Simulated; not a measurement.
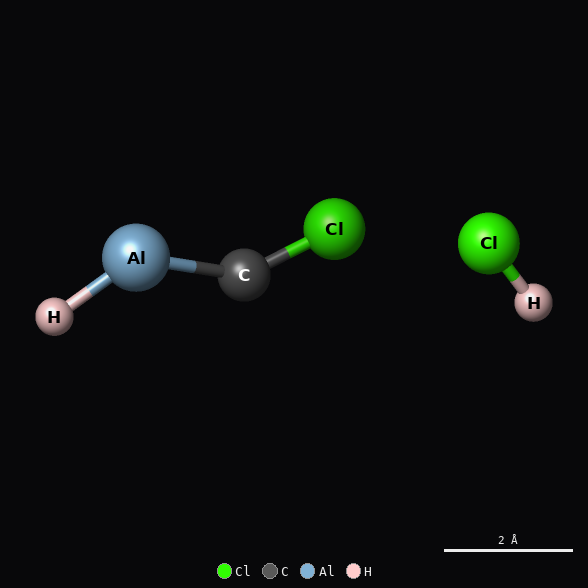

A ball-and-stick model of a molecule.

The species has charge +1 and is a spin singlet. Computed geometry: PBE-D4/def2-SVP optimisation. No frequency run is at hand to confirm it as a minimum.

Question: Which formula does it have?

Answer: CH2AlCl2(+), 6 atoms: 1 carbon, 2 hydrogen, 1 aluminium and 2 chlorine. Judged by distances it falls into 2 fragments: HCl, CHAlCl.

Question: Which point group does it belong to?

Answer: C1.

Question: How many bonds of each kind are drawn?

Answer: 1 C–Cl, 1 C–Al, 1 Cl–H, 1 Al–H. Sticks follow a distance rule.

Question: How many atoms are distinct by symmetry?

Answer: 6: 1 Cl, 1 C, 1 Al, 1 Cl, 1 H, 1 H.

The calculation behind this (6 atoms in its input) needed 51 s of wall time on 2 threads of Arm Neoverse V1. The host was shared, so the time is rough. The program was a development build.
